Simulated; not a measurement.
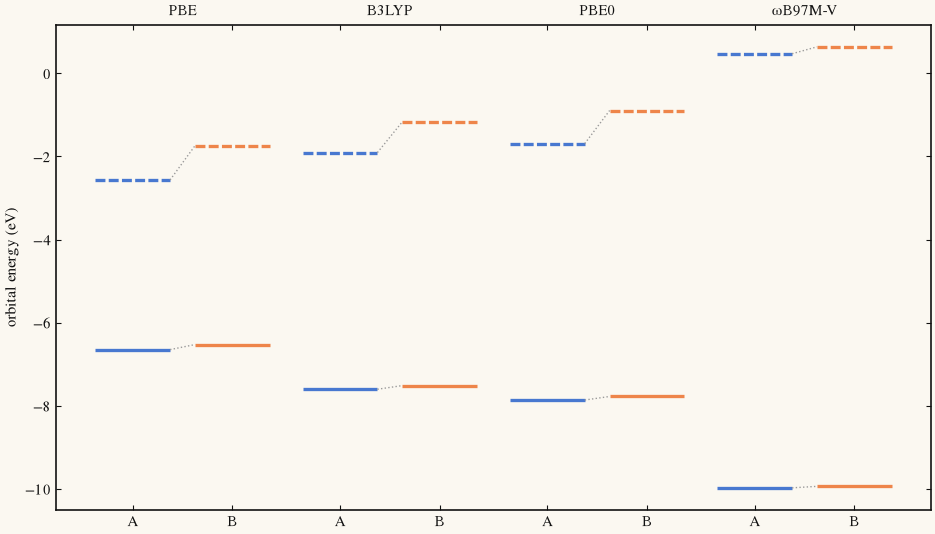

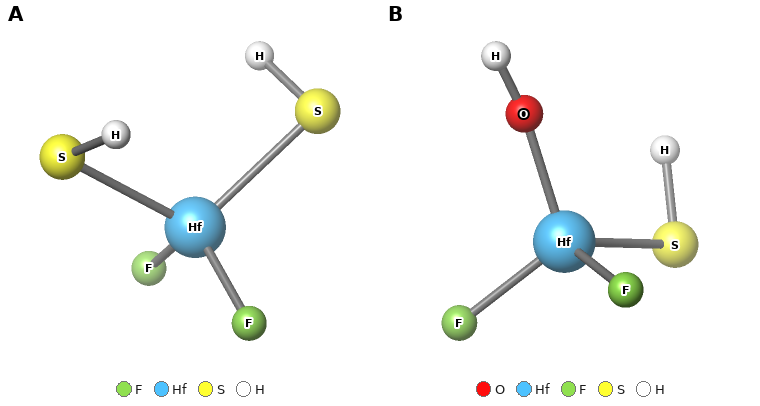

One change: A, HfH₂S₂F₂ (SMILES [F][Hf]([F])([SH])[SH]), becomes B, HfH₂SOF₂ (SMILES [OH][Hf]([F])([F])[SH]). SH on Hf is replaced by OH. HOMO (solid) and LUMO (dashed) computed in def2-TZVPP at PBE0-D4/def2-TZVP geometries, both minima by their frequencies, gas phase. Empty levels above zero depend strongly on the basis.

Question: What does the change do to HOMO and LUMO?

Answer: PBE: the HOMO rises by 0.12 eV, the LUMO rises by 0.82 eV, and the separation goes from 4.08 to 4.78 eV. B3LYP: the HOMO rises by 0.09 eV, the LUMO rises by 0.74 eV, and the separation goes from 5.70 to 6.35 eV. PBE0: the HOMO rises by 0.09 eV, the LUMO rises by 0.80 eV, and the separation goes from 6.17 to 6.88 eV. ωB97M-V: the HOMO rises by 0.04 eV, the LUMO rises by 0.17 eV, and the separation goes from 10.45 to 10.58 eV.

Question: Do the functionals agree on the effect?

Answer: They agree on the direction for both levels; the HOMO shift lies between 0.04 and 0.12 eV and the LUMO shift between 0.17 and 0.82 eV, while the separations themselves differ by up to 6.4 eV between functionals.

Caveats: core potentials past krypton; spin-orbit coupling is left out, and with Hf it can shift these values.
